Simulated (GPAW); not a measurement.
## A Rh chain with two B atoms in line: relaxation, then transmission at several levels

Aim: the conductance of a Rh chain with two B atoms in line after relaxation, and whether geometry, basis or functional moves it most.

Calculated with GPAW 26.7.0; GPAW LCAO, PAW setups; relaxation of the junction within the symmetry of its start, lead ends held, in the first sound run; inputs show where later runs differ.

## 1. The starting structure

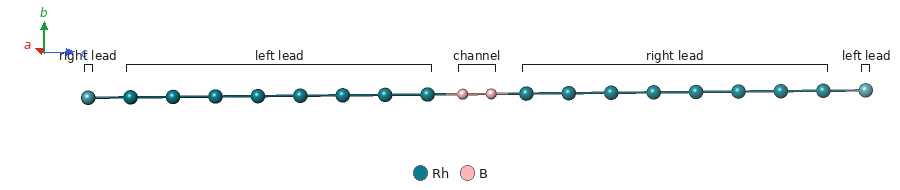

The starting structure, seen from the side, with the c axis across the page (rhodium blue, boron pink). Some periodic images of atoms are drawn too.

The cell holds 18 atoms: 16 Rh and 2 B. Cell: a = 9.000 Å, b = 9.000 Å, c = 39.857 Å, α = 90.0°, β = 90.0°, γ = 90.0°. Regions: left lead, 8 atoms (8 Rh); channel, 2 atoms (2 B); right lead, 8 atoms (8 Rh). Vacuum lies along a and b. The structure is stacked along c, and the current runs across the ab planes.

## 2. Relaxation

Transmission follows bond lengths closely, so the atoms between the held lead ends are relaxed first, within whatever symmetry the start has.

File run.py:

```python
import json
from ase import Atoms
from ase.constraints import FixAtoms
from ase.optimize import BFGS
from gpaw import GPAW, FermiDirac

device = Atoms(
    ['Rh', 'Rh', 'Rh', 'Rh', 'Rh', 'Rh', 'Rh', 'Rh', 'B', 'B', 'Rh', 'Rh', 'Rh', 'Rh', 'Rh', 'Rh', 'Rh', 'Rh'],
    positions=[
        [4.50000, 4.50000, 1.15000],
        [4.50000, 4.50000, 3.45000],
        [4.50000, 4.50000, 5.75000],
        [4.50000, 4.50000, 8.05000],
        [4.50000, 4.50000, 10.35000],
        [4.50000, 4.50000, 12.65000],
        [4.50000, 4.50000, 14.95000],
        [4.50000, 4.50000, 17.25000],
        [4.50000, 4.50000, 19.15340],
        [4.50000, 4.50000, 20.70340],
        [4.50000, 4.50000, 22.60680],
        [4.50000, 4.50000, 24.90680],
        [4.50000, 4.50000, 27.20680],
        [4.50000, 4.50000, 29.50680],
        [4.50000, 4.50000, 31.80680],
        [4.50000, 4.50000, 34.10680],
        [4.50000, 4.50000, 36.40680],
        [4.50000, 4.50000, 38.70680]],
    cell=[[9.0, 0.0, 0.0], [0.0, 9.0, 0.0], [0.0, 0.0, 39.8568]],
    pbc=True)

device.set_constraint(FixAtoms([0, 1, 2, 3, 4, 5, 6, 11, 12, 13, 14, 15, 16, 17]))
device.calc = GPAW(mode='lcao', basis='dzp', xc='PBE', h=0.18,
                   kpts={'size': (1, 1, 2), 'gamma': True},
                   symmetry={'tolerance': 1e-3, 'extra_ids': [1, 1, 1, 1, 1, 1, 1, 0, 0, 0, 0, 1, 1, 1, 1, 1, 1, 1]},
                   occupations=FermiDirac(0.1), maxiter=250,
                   mixer=dict(beta=0.1, nmaxold=8, weight=100.0),
                   convergence=dict(density=0.0001), txt='relax.txt')
path = []
opt = BFGS(device, maxstep=0.15)
opt.attach(lambda: path.append((device.get_potential_energy(), device.positions.tolist(), device.get_forces().tolist())))
relaxed = bool(opt.run(fmax=0.05, steps=50))
json.dump(dict(relaxed=relaxed, path=path, positions=device.positions.tolist(), moments=device.get_magnetic_moments().tolist(),
               forces=device.get_forces(apply_constraint=False).tolist()), open('result.json', 'w'))
```

On the command line:

```sh
$ OMP_NUM_THREADS=1 OPENBLAS_NUM_THREADS=1 python run.py
```

Log:

```text
Step          Energy          fmax
BFGS:    0      -63.503237        3.185915
BFGS:    1      -63.702555        0.639136
BFGS:    2      -63.713421        0.294737
BFGS:    3      -63.717713        0.231968
BFGS:    4      -63.720070        0.090814
BFGS:    5      -63.720178        0.001108
```

Elapsed: 14 min, on 1 thread of Arm Neoverse V2, shared host; peak memory 2.1 GiB.

Step by step:

```tsv
step	energy less that of the first step (eV)	largest force (eV/Å)
1	0.0000	3.1859
2	-0.1985	0.6391
3	-0.2087	0.2947
4	-0.2122	0.2320
5	-0.2136	0.0908
6	-0.2137	0.0011
```

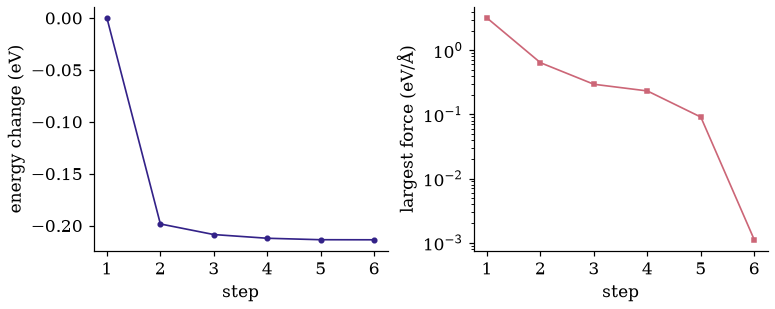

Energy and largest force along the relaxation.

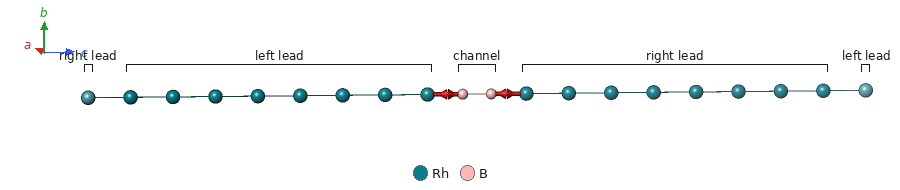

Displacements in the relaxation, exaggerated; the longest in the cell stands for 0.05 Å. Some periodic images of atoms are drawn too.

The atoms that moved most (Å):

```tsv
atom	dx	dy	dz	length
Rh8	0.000	0.000	0.050	0.050
Rh11	0.000	0.000	-0.050	0.050
B10	0.000	0.000	0.043	0.043
B9	0.000	0.000	-0.043	0.043
```

The relaxation lowered the energy of the cell by 0.214 eV (energies extrapolated to zero smearing; the optimiser's log prints free energies). The largest force left on a free atom is 0.0011 eV/Å.

## 3. GPAW, dzp

Localised orbitals split the wire into layers that couple to their neighbours alone, which is what the Green's function method needs; double zeta with polarisation is the usual level for numbers.

This step: GPAW LCAO, PAW setups; Landauer transmission from Green's functions with principal layers (ASE), zero bias (GPAW 26.7.0).

File run.py:

```python
import json
import numpy as np
from ase import Atoms
from ase.transport.calculators import TransportCalculator
from gpaw import GPAW, FermiDirac
from gpaw.lcao.tools import get_lcao_hamiltonian
from scipy.linalg import eigh

# The junction with lead layers at both ends, along the third cell vector
device = Atoms(
    ['Rh', 'Rh', 'Rh', 'Rh', 'Rh', 'Rh', 'Rh', 'Rh', 'B', 'B', 'Rh', 'Rh', 'Rh', 'Rh', 'Rh', 'Rh', 'Rh', 'Rh'],
    positions=[
        [4.50000, 4.50000, 1.15000],
        [4.50000, 4.50000, 3.45000],
        [4.50000, 4.50000, 5.75000],
        [4.50000, 4.50000, 8.05000],
        [4.50000, 4.50000, 10.35000],
        [4.50000, 4.50000, 12.65000],
        [4.50000, 4.50000, 14.95000],
        [4.50000, 4.50000, 17.30015],
        [4.50000, 4.50000, 19.11056],
        [4.50000, 4.50000, 20.74624],
        [4.50000, 4.50000, 22.55665],
        [4.50000, 4.50000, 24.90680],
        [4.50000, 4.50000, 27.20680],
        [4.50000, 4.50000, 29.50680],
        [4.50000, 4.50000, 31.80680],
        [4.50000, 4.50000, 34.10680],
        [4.50000, 4.50000, 36.40680],
        [4.50000, 4.50000, 38.70680]],
    cell=[[9.0, 0.0, 0.0], [0.0, 9.0, 0.0], [0.0, 0.0, 39.8568]],
    pbc=True)

# One principal layer of the lead: the first 5 atoms of the device
lead = Atoms(
    ['Rh', 'Rh', 'Rh', 'Rh', 'Rh'],
    positions=[
        [4.50000, 4.50000, 1.15000],
        [4.50000, 4.50000, 3.45000],
        [4.50000, 4.50000, 5.75000],
        [4.50000, 4.50000, 8.05000],
        [4.50000, 4.50000, 10.35000]],
    cell=[[9.0, 0.0, 0.0], [0.0, 9.0, 0.0], [0.0, 0.0, 11.5]],
    pbc=True)

settings = dict(mode='lcao', basis='dzp', xc='PBE', h=0.2,
                occupations=FermiDirac(0.1), maxiter=250,
                mixer=dict(beta=0.1, nmaxold=8, weight=100.0),
                convergence=dict(density=0.0001))
energies = np.arange(-2, 2 + 1e-9, 0.025)
eta = 0.0001
n1, n2 = 1, 1
# k and -k transmit alike, so half of the mesh across the current serves
mesh = [(i, j) for i in range(n1) for j in range(n2) if (i, j) <= (-i % n1, -j % n2)]
weights = np.array([1 if (i, j) == (-i % n1, -j % n2) else 2 for i, j in mesh]) / (n1 * n2)

# [... helper functions left out ...]
fermi_lead = ground_state(lead, (1, 1, 10), 'lead.txt')
fermi_device = ground_state(device, (1, 1, 2), 'device.txt')
# [... loop over the mesh left out, but for ...]
        # Shift the lead onto the potential of the device's first layer
        shift = ((H[:, 0, 0] - H0[:, 0, 0]) / S0[0, 0]).real.mean()
# [...]
kT = 8.617333e-5 * 300
bias = [0.1, 0.2, 0.5, 1.0, 1.5, 2.0]
# [... integrals and printing left out ...]
```

Log:

```text
basis functions: device 458, principal layer 135
Fermi level: lead -3.7264 eV, device -3.7637 eV; lead shifted by -0.0012 eV
largest coupling past the next layer 2.07e-04 eV, largest misfit of the first layer 0.238 eV
  E-E_F (eV)   T (one spin)  [channel counts left out]
    -2.000    6.8223e-01
    -1.975    6.8452e-01
    -1.950    6.8639e-01
    -1.925    6.8775e-01
    -1.900    6.8851e-01
    -1.875    6.8860e-01
    -1.850    6.8799e-01
    -1.825    6.8667e-01
    -1.800    6.8466e-01
    -1.775    6.8200e-01
    -1.750    6.7876e-01
    -1.725    6.7502e-01
    -1.700    6.7087e-01
    -1.675    6.6642e-01
    -1.650    6.6179e-01
    -1.625    6.5709e-01
[...]
1.825    2.3137e-01
     1.850    2.2587e-01
     1.875    2.2065e-01
     1.900    2.1569e-01
     1.925    2.1099e-01
     1.950    2.0652e-01
     1.975    2.0227e-01
     2.000    1.9822e-01
conductance at 300 K: 1.5994 G0 a cell; thermopower -0.1964 uV/K
current from the zero-bias T(E) at 0.1 V: 12.379 uA
current from the zero-bias T(E) at 0.2 V: 24.679 uA
current from the zero-bias T(E) at 0.5 V: 60.416 uA
current from the zero-bias T(E) at 1.0 V: 114.11 uA
current from the zero-bias T(E) at 1.5 V: 161.61 uA
current from the zero-bias T(E) at 2.0 V: 201.91 uA
```

It took 3.8 min on 1 thread; peak memory 1.6 GiB.

This step gave:

| Quantity | Value |
| --- | --- |
| conductance | 1.599 G₀ |
| largest coupling past the next principal layer | 2.07e-4 eV |
| largest misfit of the first principal layer | 0.2382 eV |
| shift that aligns the lead | -0.001243 eV |
| basis functions of the junction | 458 |
| basis functions of a principal layer | 135 |
| transmission at the Fermi level (one spin) | 1.604 |

One spin. Table of transmission, zone mean by energy, zero at the Fermi level:

```tsv
energy (eV)	transmission, zone mean
-2.000	0.682
-1.800	0.685
-1.600	0.652
-1.400	0.628
-1.200	0.645
-1.000	0.718
-0.800	0.969
-0.600	1.15
-0.400	1.34
-0.200	1.52
0.000	1.60
0.200	1.53
0.400	1.39
0.600	1.32
0.800	1.28
1.000	0.965
1.200	0.540
1.400	0.401
1.600	0.297
1.800	0.237
2.000	0.198
```

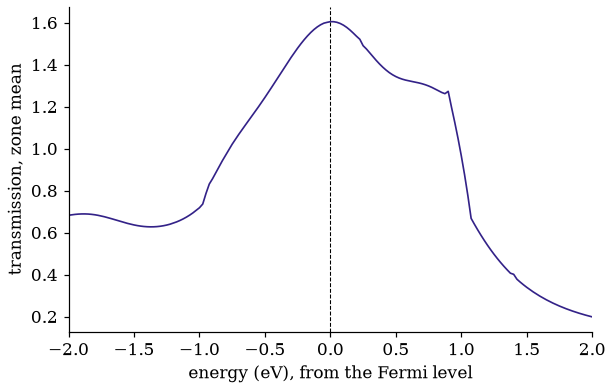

Transmission, zone mean against energy.

Not self-consistent under bias; the bias window is split evenly. The current through one cell, from the zero-bias transmission by bias:

```tsv
bias (V)	current through one cell, from the zero-bias transmission (μA)
0.100	12.4
0.200	24.7
0.500	60.4
1.000	114
1.500	162
2.000	202
```

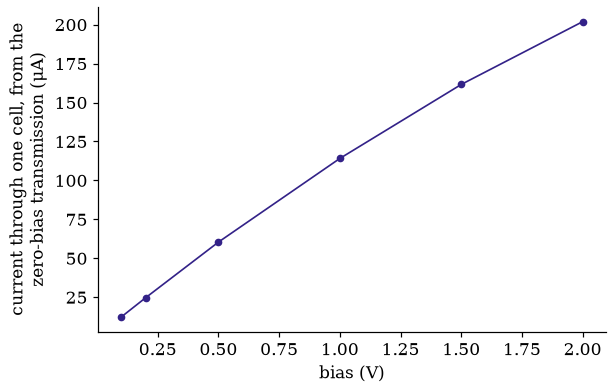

Current through one cell, from the zero-bias transmission against bias.

Transmission of the three most open eigenchannels against energy, zero at the Fermi level:

```tsv
energy (eV)	channel 1	channel 2	channel 3
-2.000	0.251	0.251	0.181
-1.800	0.255	0.255	0.176
-1.600	0.239	0.239	0.175
-1.400	0.222	0.222	0.183
-1.200	0.219	0.219	0.207
-1.000	0.261	0.229	0.229
-0.800	0.473	0.248	0.248
-0.600	0.598	0.278	0.278
-0.400	0.685	0.327	0.327
-0.200	0.747	0.386	0.386
0.000	0.761	0.422	0.422
0.200	0.725	0.405	0.405
0.400	0.686	0.351	0.351
0.600	0.727	0.298	0.298
0.800	0.805	0.239	0.239
1.000	0.756	0.105	0.105
1.200	0.540	7.0e-8	2.7e-10
1.400	0.401	7.2e-8	5.7e-10
1.600	0.297	7.4e-8	1.9e-12
1.800	0.237	7.6e-8	1.8e-12
2.000	0.198	7.8e-8	1.8e-12
```

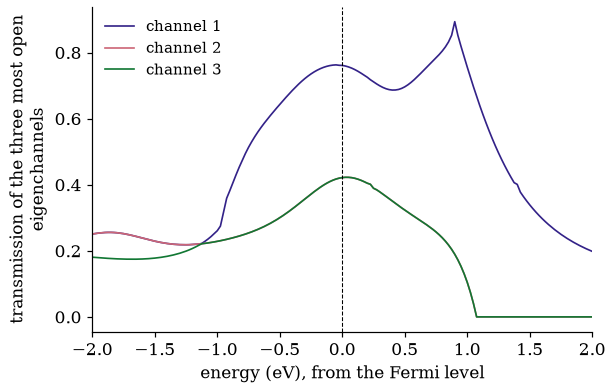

Transmission of the three most open eigenchannels, plotted against energy.

Couplings past the next layer reach 2.1e-4 eV, small enough to drop; the matrix elements of the cell's first layer differ from the bulk lead's by up to 0.24 eV. That layer keeps its own values in the calculation, and only beyond it is the lead taken as perfect. The Fermi levels of lead and junction count from different zeros of potential, one for each periodic cell; with both set to zero, the small remaining shift is what aligns them. By hand: G = 1.599 × 77.48 μS = 124 μS, a resistance of 8.07 kΩ; at 0.1 V a linear junction would pass 12.4 μA, and the integral over the bias window gives 12.4 μA.

## 4. GPAW, szp: basis = "szp(dzp)"

The second zeta is dropped, the polarisation orbitals stay.

Edit run.py of step 3 so:

```diff
@@ -45,3 +45,3 @@
 
-settings = dict(mode='lcao', basis='dzp', xc='PBE', h=0.2,
+settings = dict(mode='lcao', basis='szp(dzp)', xc='PBE', h=0.2,
                 occupations=FermiDirac(0.1), maxiter=250,
```

Log:

```text
basis functions: device 258, principal layer 75
Fermi level: lead -3.6290 eV, device -3.7088 eV; lead shifted by -0.0006 eV
largest coupling past the next layer 2.08e-04 eV, largest misfit of the first layer 0.245 eV
  E-E_F (eV)   T (one spin)  [channel counts left out]
    -2.000    5.9670e-01
    -1.975    5.9793e-01
    -1.950    5.9882e-01
    -1.925    5.9932e-01
    -1.900    5.9935e-01
    -1.875    5.9890e-01
    -1.850    5.9794e-01
    -1.825    5.9649e-01
    -1.800    5.9458e-01
    -1.775    5.9225e-01
    -1.750    5.8956e-01
    -1.725    5.8658e-01
    -1.700    5.8341e-01
    -1.675    5.8012e-01
    -1.650    5.7681e-01
    -1.625    5.7356e-01
[...]
1.825    1.9802e-01
     1.850    1.9346e-01
     1.875    1.8914e-01
     1.900    1.8506e-01
     1.925    1.8118e-01
     1.950    1.7751e-01
     1.975    1.7403e-01
     2.000    1.7071e-01
conductance at 300 K: 1.6781 G0 a cell; thermopower -0.3231 uV/K
current from the zero-bias T(E) at 0.1 V: 12.987 uA
current from the zero-bias T(E) at 0.2 V: 25.883 uA
current from the zero-bias T(E) at 0.5 V: 63.271 uA
current from the zero-bias T(E) at 1.0 V: 119.08 uA
current from the zero-bias T(E) at 1.5 V: 167.93 uA
current from the zero-bias T(E) at 2.0 V: 207.97 uA
```

It took 2.3 min on 1 thread; peak memory 1.5 GiB.

Numbers from this step:

- conductance: 1.678 G₀
- largest coupling past the next principal layer: 2.08e-4 eV
- largest misfit of the first principal layer: 0.2447 eV
- shift that aligns the lead: -6.20e-4 eV
- basis functions of the junction: 258
- basis functions of a principal layer: 75
- transmission at the Fermi level (one spin): 1.684

One spin. Transmission, zone mean against energy, zero at the Fermi level:

```tsv
energy (eV)	transmission, zone mean
-2.000	0.597
-1.800	0.595
-1.600	0.570
-1.400	0.560
-1.200	0.589
-1.000	0.678
-0.800	0.916
-0.600	1.14
-0.400	1.36
-0.200	1.58
0.000	1.68
0.025	1.68
0.200	1.61
0.400	1.47
0.600	1.41
0.800	1.38
1.000	0.922
1.200	0.477
1.400	0.337
1.600	0.253
1.800	0.203
2.000	0.171
```

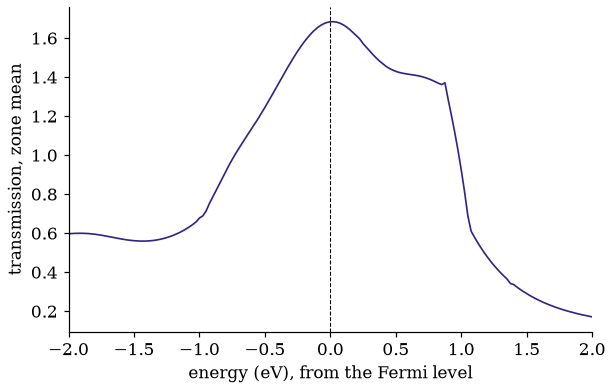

Transmission, zone mean, plotted against energy.

Not self-consistent under bias; the bias window is split evenly. The current through one cell, from the zero-bias transmission by bias:

```tsv
bias (V)	current through one cell, from the zero-bias transmission (μA)
0.100	13.0
0.200	25.9
0.500	63.3
1.000	119
1.500	168
2.000	208
```

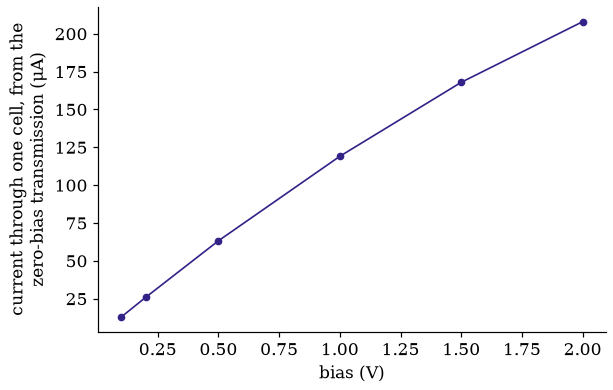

Current through one cell, from the zero-bias transmission against bias.

Transmission of the three most open eigenchannels against energy, zero at the Fermi level:

```tsv
energy (eV)	channel 1	channel 2	channel 3
-2.0000	0.209	0.209	0.179
-1.7500	0.207	0.207	0.175
-1.5000	0.191	0.191	0.180
-1.2500	0.203	0.187	0.187
-1.0000	0.272	0.203	0.203
-0.7500	0.510	0.234	0.234
-0.5000	0.666	0.289	0.289
-0.2500	0.781	0.376	0.376
0.0000	0.802	0.441	0.441
0.2500	0.739	0.416	0.416
0.5000	0.727	0.351	0.351
0.7500	0.816	0.288	0.288
1.0000	0.709	0.107	0.107
1.2500	0.434	4.1e-9	2.8e-10
1.5000	0.290	4.2e-9	1.0e-12
1.7500	0.213	4.3e-9	0
2.0000	0.171	4.4e-9	0
```

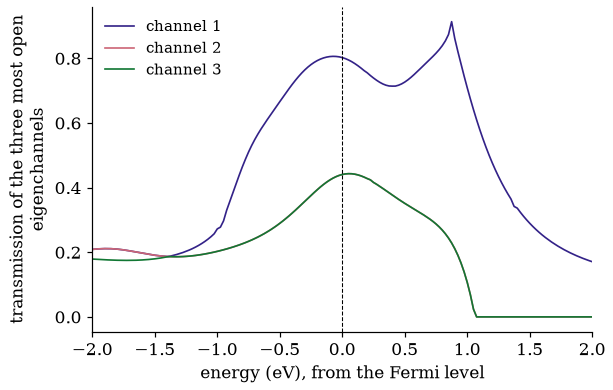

Transmission of the three most open eigenchannels, plotted against energy.

The conductance, 1.68 G₀, lies 4.9 % above that of the dzp run.

## 5. Minimal basis

One function for each valence shell of the setup, as for a first survey of a large system.

Edit run.py of step 4 so:

```diff
@@ -45,3 +45,3 @@
 
-settings = dict(mode='lcao', basis='szp(dzp)', xc='PBE', h=0.2,
+settings = dict(mode='lcao', basis='sz(dzp)', xc='PBE', h=0.2,
                 occupations=FermiDirac(0.1), maxiter=250,
```

Log:

```text
basis functions: device 200, principal layer 60
Fermi level: lead -3.6415 eV, device -3.7305 eV; lead shifted by -0.0007 eV
largest coupling past the next layer 2.07e-04 eV, largest misfit of the first layer 0.142 eV
  E-E_F (eV)   T (one spin)  channels
    -2.000    6.2225e-01    1.0000
    -1.975    6.2349e-01    1.0000
    -1.950    6.2437e-01    3.0000
[...]
1.975    1.8097e-01    1.0000
     2.000    1.7825e-01    1.0000
conductance at 300 K: 1.7005 G0 a cell; thermopower -0.224 uV/K
current from the zero-bias T(E) at 0.1 V: 13.16 uA
current from the zero-bias T(E) at 0.2 V: 26.229 uA
current from the zero-bias T(E) at 0.5 V: 64.139 uA
current from the zero-bias T(E) at 1.0 V: 120.97 uA
current from the zero-bias T(E) at 1.5 V: 171.04 uA
current from the zero-bias T(E) at 2.0 V: 211.83 uA
```

It took 1.7 min on 1 thread; peak memory 1.4 GiB.

Numbers from this step:

| Quantity | Value |
| --- | --- |
| conductance | 1.700 G₀ |
| largest coupling past the next principal layer | 2.07e-4 eV |
| largest misfit of the first principal layer | 0.1416 eV |
| shift that aligns the lead | -7.35e-4 eV |
| basis functions of the junction | 200 |
| basis functions of a principal layer | 60 |
| transmission at the Fermi level (one spin) | 1.706 |
| open channels of the lead at the Fermi level (one spin) | 4 |

The conductance, 1.70 G₀, lies 6.3 % above that of the dzp run.

## 6. revPBE in the dzp basis: xc = "revPBE"

Back in the dzp basis, the functional changes from PBE to revPBE, to set the spread between functionals beside that between bases.

Edit run.py of step 5 so:

```diff
@@ -45,3 +45,3 @@
 
-settings = dict(mode='lcao', basis='sz(dzp)', xc='PBE', h=0.2,
+settings = dict(mode='lcao', basis='dzp', xc='revPBE', h=0.2,
                 occupations=FermiDirac(0.1), maxiter=250,
```

Log:

```text
basis functions: device 458, principal layer 135
Fermi level: lead -3.6078 eV, device -3.6467 eV; lead shifted by -0.0016 eV
largest coupling past the next layer 2.04e-04 eV, largest misfit of the first layer 0.238 eV
  E-E_F (eV)   T (one spin)  [channel counts left out]
    -2.000    6.8724e-01
    -1.975    6.8955e-01
    -1.950    6.9142e-01
[...]
1.975    2.0639e-01
     2.000    2.0221e-01
conductance at 300 K: 1.6019 G0 a cell; thermopower 0.01923 uV/K
current from the zero-bias T(E) at 0.1 V: 12.398 uA
current from the zero-bias T(E) at 0.2 V: 24.718 uA
current from the zero-bias T(E) at 0.5 V: 60.543 uA
current from the zero-bias T(E) at 1.0 V: 114.52 uA
current from the zero-bias T(E) at 1.5 V: 162.26 uA
current from the zero-bias T(E) at 2.0 V: 202.49 uA
```

It took 3.6 min on 1 thread; peak memory 1.6 GiB.

This step gave:

| Quantity | Value |
| --- | --- |
| conductance | 1.602 G₀ |
| largest coupling past the next principal layer | 2.04e-4 eV |
| largest misfit of the first principal layer | 0.2382 eV |
| shift that aligns the lead | -0.001591 eV |
| basis functions of the junction | 458 |
| basis functions of a principal layer | 135 |
| transmission at the Fermi level (one spin) | 1.607 |

One spin. Table of transmission, zone mean by energy, zero at the Fermi level:

```tsv
energy (eV)	transmission, zone mean
-2.000	0.687
-1.500	0.639
-1.000	0.716
-0.500	1.26
0.000	1.61
0.500	1.34
1.000	0.966
1.500	0.349
2.000	0.202
```

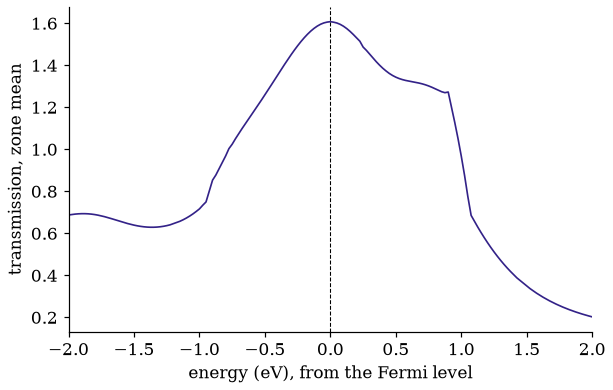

Transmission, zone mean against energy.

The conductance equals that of the dzp run to 0.2 %.

(Continued in part 2 of 2.)

[Logs are printed without paths, hosts, clocks, repeated set-up lines and the standing remarks that a program may print on its own settings, such as how far it seeks lower states.]

[Hosts, paths, dates, database ids (printed as entryN), source tags and the programs' standing remarks are cut or masked in the printed files.]
